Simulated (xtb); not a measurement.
# triplet Si2H5ClO: levels of theory compared

We compute a comparison of 3 runs (GFN2-xTB, GFN0-xTB, GFN1-xTB) of triplet Si2H5ClO. 

Program for the calculation: xtb 6.7.1.

1 further run of the same task is left out (set aside as unsound or not needed).

## Step 1: The structure to begin with

The species is Si2H5ClO (9 atoms), meant as a triplet with charge 0. SMILES of the parent species: `O[SiH]([SiH3])Cl`. Geometry: relaxed at PBE0-D4/def2-TZVP. This is one conformer, not always the lowest. That shape belongs to the parent species and isn't relaxed for this state.

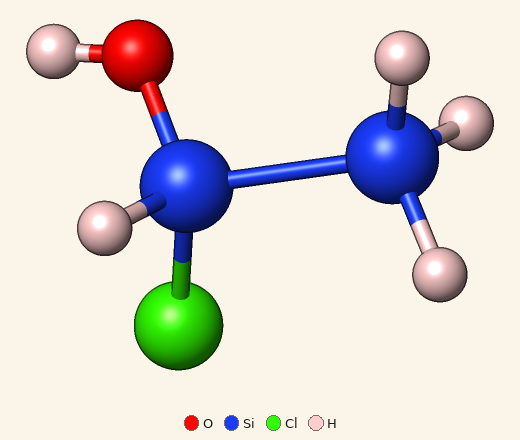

The structure, seen from a chosen angle (oxygen red, silicon blue, chlorine green, hydrogen pink).

## Step 2: Energy and forces at GFN2-xTB (run 1)

File .CHRG:

```
0
```

File .UHF:

```
2
```

File geom.xyz:

```xyz
9
ClH5OSi2
O      0.516900     0.942100    -1.606400
Si    -0.265600     0.799800    -0.173200
Si     0.351900    -1.250200     0.759300
Cl    -2.313400     0.805800    -0.459000
H      0.374000     1.735000    -2.126800
H     -0.002900     1.975800     0.697100
H      1.819900    -1.291800     0.992500
H     -0.039700    -2.350400    -0.158700
H     -0.352700    -1.412300     2.058200
```

Started as:

```sh
$ xtb geom.xyz --json --grad --gfn2 > out.txt 2> xtb.err
```

Log:

```text
* xtb version 6.7.1
[...]
          :  # basis functions                  39          :
[...]
          :  # electrons                        26          :
[...]
          :  Hamiltonian                  GFN2-xTB          :
[...]
          :  net charge                          0          :
          :  unpaired electrons                  2          :
[...]
   *** convergence criteria satisfied after 17 iterations ***
[...]
         ::                     SUMMARY                     ::
         :::::::::::::::::::::::::::::::::::::::::::::::::::::
         :: total energy             -14.540388933437 Eh    ::
         :: gradient norm              0.033156079578 Eh/a0 ::
         :: HOMO-LUMO gap              0.320628745397 eV    ::
         ::.................................................::
         :: SCC energy               -14.610343777543 Eh    ::
         :: -> isotropic ES            0.045117220102 Eh    ::
         :: -> anisotropic ES         -0.000840229043 Eh    ::
         :: -> anisotropic XC         -0.005681969667 Eh    ::
         :: -> dispersion             -0.005936015798 Eh    ::
         :: repulsion energy           0.069954844106 Eh    ::
         :: add. restraining           0.000000000000 Eh    ::
         :: total charge              -0.000000000078 e     ::
         :::::::::::::::::::::::::::::::::::::::::::::::::::::
[...]
        14        0.9980           -0.1970240              -5.3613 (HOMO)
        15        0.0020           -0.1852411              -5.0407 (LUMO)
[...]
     #   Z          covCN         q      C6AA      α(0)
     1   8 O        1.575    -0.483    22.579     6.412
     2  14 Si       3.422     0.444   106.477    20.216
     3  14 Si       3.669     0.331   101.631    19.319
     4  17 Cl       0.802    -0.309   108.937    15.966
     5   1 H        0.810     0.302     0.714     1.327
     6   1 H        0.911    -0.016     3.363     2.868
     7   1 H        0.911    -0.094     5.361     3.622
     8   1 H        0.912    -0.076     4.797     3.426
     9   1 H        0.911    -0.099     5.536     3.681
[...]
molecular dipole:
                 x           y           z       tot (Debye)
 q only:        0.838       0.319       0.289
   full:        0.394       0.538      -0.259       1.818
molecular quadrupole (traceless):
[...]
          | TOTAL ENERGY              -14.540388933437 Eh   |
          | GRADIENT NORM               0.033156079578 Eh/α |
          | HOMO-LUMO GAP               0.320628745397 eV   |
           -------------------------------------------------
[...]
```

Standard error:

```text
normal termination of xtb
```

It took 0.042 s on 1 thread of Intel Xeon Platinum 8559C (Emerald Rapids), shared host.

## Step 3: Energy and forces at GFN0-xTB (run 2)

.CHRG is that of step 2.

.UHF is that of step 2.

File coord:

```
$coord
      0.976799433819      1.780310982010     -3.035656046599  o
     -0.501911258701      1.511402954476     -0.327300564785  si
      0.664994623256     -2.362535601007      1.434869046428  si
     -4.371692416709      1.522741311223     -0.867384291203  cl
      0.706757570610      3.278674826226     -4.019069521854  h
     -0.005480205761      3.733720877036      1.317328081477  h
      3.439112574206     -2.441148207792      1.875553178691  h
     -0.075022127148     -4.441612283320     -0.299899535978  h
     -0.666506404156     -2.668860205809      3.889434309705  h
$end
```

Started as:

```sh
$ xtb coord --grad --gfn 0 --json | tee xtb.out
```

Log:

```text
* xtb version 6.7.1
[...]
          :  # basis functions                  44          :
[...]
          :  # electrons                        26          :
[...]
 Zeroth order Hamiltonian       ...        0 min,  0.000 sec ( 10.709%)
[...]
         ::                     SUMMARY                     ::
         :::::::::::::::::::::::::::::::::::::::::::::::::::::
         :: total energy             -13.877777384673 Eh    ::
         :: gradient norm              0.042748595742 Eh/a0 ::
         :: HOMO-LUMO gap              0.197991017428 eV    ::
         ::.................................................::
         :: H0 energy                -13.838244367731 Eh    ::
         :: repulsion energy           0.086959956032 Eh    ::
         :: electrostat energy        -0.124141249004 Eh    ::
         :: -> Gsolv                   0.000000000000 Eh    ::
         ::    -> Gsasa                0.000000000000 Eh    ::
         ::    -> Gshift               0.000000000000 Eh    ::
         :: dispersion energy         -0.002351723969 Eh    ::
         :: short-range corr.          0.000000000000 Eh    ::
         :: add. restraining           0.000000000000 Eh    ::
         :: total charge              -0.000000000000 e     ::
         :::::::::::::::::::::::::::::::::::::::::::::::::::::
[...]
        14        0.9786           -0.2515962              -6.8463 (HOMO)
        15        0.0211           -0.2443202              -6.6483 (LUMO)
[...]
     #   Z          covCN         q      C6AA      α(0)
     1   8 o        1.575    -0.726    28.252     7.186
     2  14 si       3.422     0.561   141.643    22.503
     3  14 si       3.669     0.396   141.141    21.973
     4  17 cl       0.802    -0.304   106.707    15.790
     5   1 h        0.810     0.362     0.561     1.176
     6   1 h        0.911    -0.071     4.647     3.372
     7   1 h        0.911    -0.074     4.723     3.399
     8   1 h        0.912    -0.062     4.392     3.278
     9   1 h        0.911    -0.083     5.008     3.501
[...]
          | TOTAL ENERGY              -13.877777384673 Eh   |
          | GRADIENT NORM               0.042748595742 Eh/α |
          | HOMO-LUMO GAP               0.197991017428 eV   |
           -------------------------------------------------
[...]
```

Standard error:

```text
normal termination of xtb
```

Run time: 0.034 s. Hardware: 1 thread of Intel Xeon Platinum 8559C (Emerald Rapids), shared host.

## Step 4: Energy and forces at GFN1-xTB (run 3)

File geom.xyz:

```xyz
9
ClH5OSi2
O      0.51690     0.94210    -1.60640
Si    -0.26560     0.79980    -0.17320
Si     0.35190    -1.25020     0.75930
Cl    -2.31340     0.80580    -0.45900
H      0.37400     1.73500    -2.12680
H     -0.00290     1.97580     0.69710
H      1.81990    -1.29180     0.99250
H     -0.03970    -2.35040    -0.15870
H     -0.35270    -1.41230     2.05820
```

Started as:

```sh
$ xtb --gfn 1 --grad --uhf 2 -- geom.xyz > geom.out 2> xtb.err
```

Log:

```text
* xtb version 6.7.1
[...]
          :  # basis functions                  44          :
[...]
          :  # electrons                        26          :
[...]
          :  Hamiltonian                  GFN1-xTB          :
[...]
          :  net charge                          0          :
          :  unpaired electrons                  2          :
[...]
   *** convergence criteria satisfied after 10 iterations ***
[...]
         ::                     SUMMARY                     ::
         :::::::::::::::::::::::::::::::::::::::::::::::::::::
         :: total energy             -15.321172738631 Eh    ::
         :: gradient norm              0.039250185266 Eh/a0 ::
         :: HOMO-LUMO gap              0.309324480486 eV    ::
         ::.................................................::
         :: SCC energy               -15.401257009013 Eh    ::
         :: -> electrostatic           0.039144826957 Eh    ::
         :: repulsion energy           0.083407986575 Eh    ::
         :: dispersion energy         -0.003323716194 Eh    ::
         :: halogen bond corr.         0.000000000000 Eh    ::
         :: add. restraining           0.000000000000 Eh    ::
         :: total charge              -0.000000000000 e     ::
         :::::::::::::::::::::::::::::::::::::::::::::::::::::
[...]
        14        0.9975           -0.2135340              -5.8106 (HOMO)
        15        0.0025           -0.2021665              -5.5012 (LUMO)
[...]
     #   Z sym  total        # sym  WBO       # sym  WBO       # sym  WBO
 ---------------------------------------------------------------------------
     1   8 O    2.229 --     2 Si   1.338     5 H    0.822
     2  14 Si   4.696 --     1 O    1.338     4 Cl   1.273     3 Si   1.075
                             6 H    0.865
     3  14 Si   3.941 --     2 Si   1.075     9 H    0.900     7 H    0.898
                             8 H    0.896
     4  17 Cl   1.423 --     2 Si   1.273
     5   1 H    0.896 --     1 O    0.822
     6   1 H    0.987 --     2 Si   0.865
     7   1 H    0.991 --     3 Si   0.898
     8   1 H    0.987 --     3 Si   0.896
     9   1 H    0.991 --     3 Si   0.900
 ---------------------------------------------------------------------------
[...]
          | TOTAL ENERGY              -15.321172738631 Eh   |
          | GRADIENT NORM               0.039250185266 Eh/α |
          | HOMO-LUMO GAP               0.309324480486 eV   |
           -------------------------------------------------
[...]
```

Standard error:

```text
normal termination of xtb
```

Wall time 0.043 s (1 thread of Intel Xeon Platinum 8559C (Emerald Rapids), shared host).

## Step 5: The series

| run | level | energy (Eh) | dipole moment (D) | HOMO energy (eV) | LUMO energy (eV) | wall time |
| --- | --- | --- | --- | --- | --- | --- |
| 1 | GFN2-xTB | -14.540389 | 1.82 | -5.36 | -5.04 | 0.042 s |
| 2 | GFN0-xTB | -13.877777 | 2.47 | -6.85 | -6.65 | 0.034 s |
| 3 | GFN1-xTB | -15.321173 | 2.24 | -5.81 | -5.50 | 0.043 s |

## Step 6: Summary of results

```
                          quantity         value
               run 3: total energy  -15.32117 Eh
              run 3: dipole moment        2.24 D
run 3: HOMO energy (partly filled)      -5.81 eV
                run 3: LUMO energy      -5.50 eV
          run 3: dispersion energy  -8.73 kJ/mol
   run 3: largest force on an atom    0.972 eV/Å
```

What this shows: The dipole moment (its size) runs from 1.82 D (GFN2-xTB) to 2.47 D (GFN0-xTB). Force-field and semi-empirical energies have zeros of their own, so their totals don't compare. All runs together took 0.12 s, the longest 0.043 s.
